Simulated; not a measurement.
# Layer-resolved density of states of 1T-TiO₂ bilayer

The density of states of 1T-TiO₂ bilayer, projected onto the atoms of each layer (LDA, 18 × 18 k-points in the plane). Symbols along the top name the layers, the dashed line is the valence edge. The brightest or darkest 1 % of values share one colour.

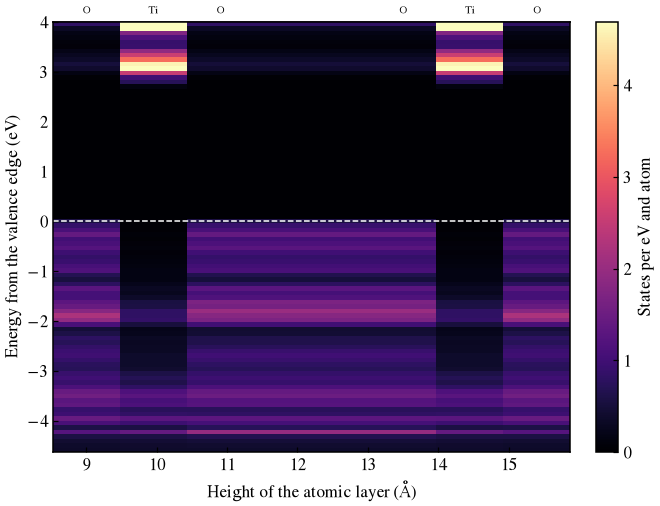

On this mesh of k-points the gap is 2.71 eV, and no layer has states in it. In the top 1 eV of the valence band the O layers at 9.0, 10.9, 13.5 and 15.4 Å have the most states per atom (1.03 per eV), in the lowest 1 eV of the conduction band the Ti layers at 10.0 and 14.5 Å (2.06). Only some of the empty bands were computed, so the map stops below the last of them and may lack states near its top. The sheet is a model: the run doesn't tell whether it can be made.

The run (SCF, bands and DOS, LDA, TiO2, 6 atoms, k-mesh 18×18×1, cutoff 420 eV) took 48 s on 2 threads of Arm Neoverse V1, shared host.
